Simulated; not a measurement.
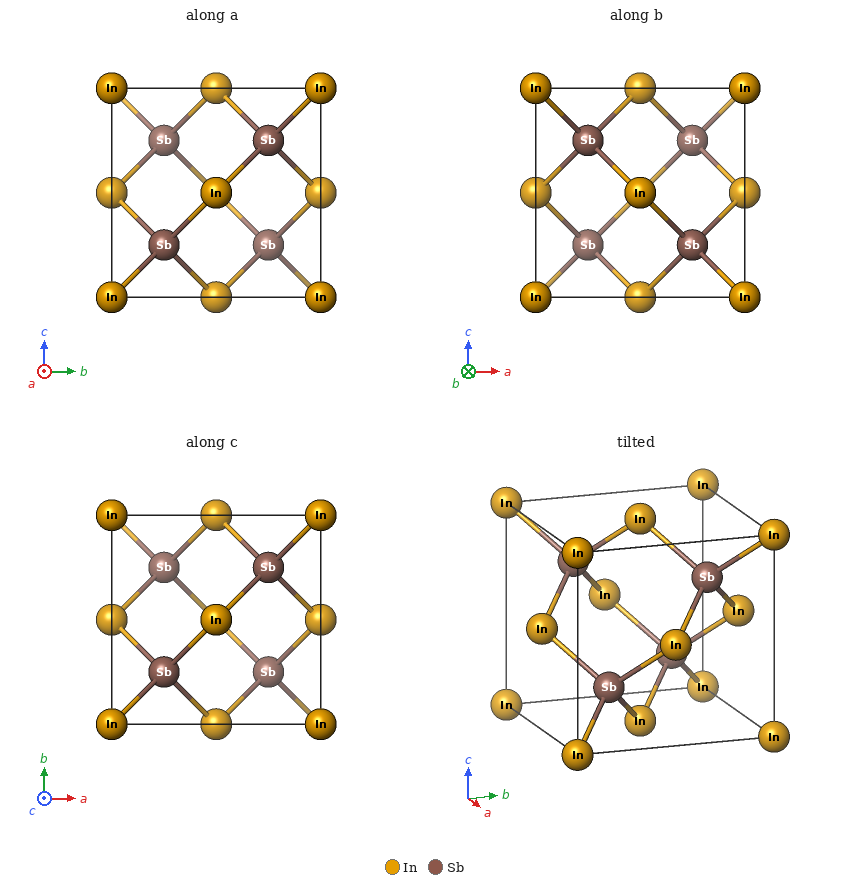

The crystal in a ball-and-stick representation, seen along the a axis, along the b axis, along the c axis and slightly off an axis. Lines trace the edges of the conventional unit cell.

Lattice parameters: a = 6.5590 Å, b = 6.5590 Å, c = 6.5590 Å, α = 90.000°, β = 90.000°, γ = 90.000°.

Write down what is shown as a CIF in P1 with every atom of the cell.

```cif
data_structure
_symmetry_space_group_name_H-M 'P 1'
_symmetry_Int_Tables_number 1
_cell_length_a 6.5590
_cell_length_b 6.5590
_cell_length_c 6.5590
_cell_angle_alpha 90.000
_cell_angle_beta 90.000
_cell_angle_gamma 90.000
_cell_volume 282.17
loop_
_atom_site_label
_atom_site_type_symbol
_atom_site_fract_x
_atom_site_fract_y
_atom_site_fract_z
_atom_site_occupancy
In1 In 0.0000 0.0000 0.0000 1
Sb1 Sb 0.2500 0.2500 0.7500 1
In2 In 0.0000 0.5000 0.5000 1
Sb2 Sb 0.2500 0.7500 0.2500 1
In3 In 0.5000 0.0000 0.5000 1
Sb3 Sb 0.7500 0.2500 0.2500 1
In4 In 0.5000 0.5000 0.0000 1
Sb4 Sb 0.7500 0.7500 0.7500 1
```

Its origin is a structure type filled with these elements by a generator (whether the compound takes this form wasn't checked). Earlier steps of the study may have refined or changed the cell and positions. It went into a calculation with the program.

Run time: the run behind this (2 atoms in its input) took 8.9 s (wall time) on one NVIDIA H100 GPU, with 2 threads of AMD EPYC 7R13 (Zen 3). The host was shared with other jobs. The program was a development build.
